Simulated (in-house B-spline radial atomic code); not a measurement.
A free Bk atom in the configuration [Rn] 5f9 7s2. It is put inside a hard spherical wall of varying radius. Method: non-relativistic LDA (Slater, VWN5), spherical fractional occupations, point nucleus, hard spherical wall, basis-set limit; computed with an in-house B-spline radial code. The runs are spin-unpolarised. Wanted, and plotted below: the energy of other fillings against the starting one at the same radius, on a scale that is linear within ±10 eV and logarithmic beyond.

Against 5f9 7s2: 4f14 5d10 5f9 6s2 6p5 6d1 7s2 lies 20.0 eV above it at 9.34 bohr and never crosses it, ending at 71.7 eV at 1.53 bohr; 5f9 6f1 7s1 lies 7.37 eV above it at 9.34 bohr and crosses it between 3.07 and 2.62 bohr, ending at −221.8 eV at 1.53 bohr. At the tightest wall the lowest of the fillings run is 5f9 6f1 7s1; others weren't tried.

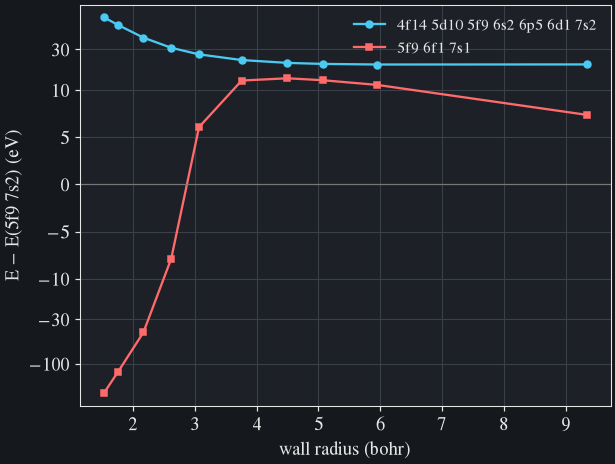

Timing: 30 timed runs behind this needed 0.05 to 0.1 s of wall time each (median 0.06 s), on one thread (processor not recorded).
